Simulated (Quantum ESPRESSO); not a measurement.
# Bands of CdI₂ along high-symmetry lines

A single layer of CdI₂ with a hexagonal cell, 3.4 Å from its lowest to its highest nuclei, with a = 4.335 Å in the plane. The bands below were computed with PBE and spin–orbit coupling in Quantum ESPRESSO (a plane-wave cutoff of 1279 eV). Dots are the computed points. Zero is the top of the valence band.

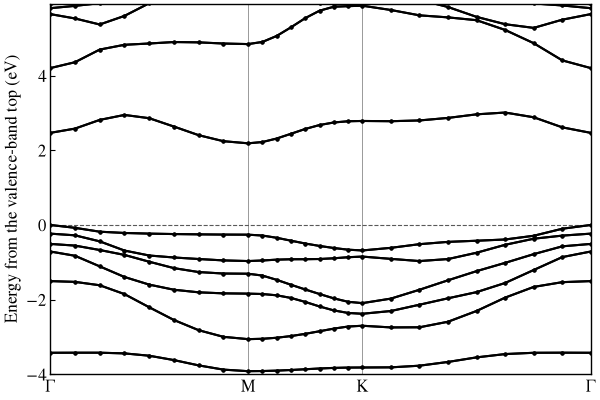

**Where on the path does the valence band peak?** At Γ.

**Where is the bottom of the conduction band?** At M.

**Is the gap on this path direct, and how large is it?** Indirect, 2.19 eV; the smallest vertical gap is 2.45 eV.

Gaps from PBE tend to fall short of measured ones, often by a third or more.

Wall times in the study that this comes from, which may hold more runs than are used here (Quantum ESPRESSO's pw.x, PBE, spin-orbit, CdI2, 3 atoms, cutoff 94 Ry), all on 4 MPI ranks of Arm Neoverse V2, shared host:

| run | k-mesh | wall time |
| --- | --- | --- |
| SCF | 9×9×1 | 3.5 min |
| bands at fixed density | – | 2.6 min |

Each time is that of one step. Some steps read the files of earlier runs, which need not all be listed here.

[This study's Quantum ESPRESSO runs used version 7.5.]
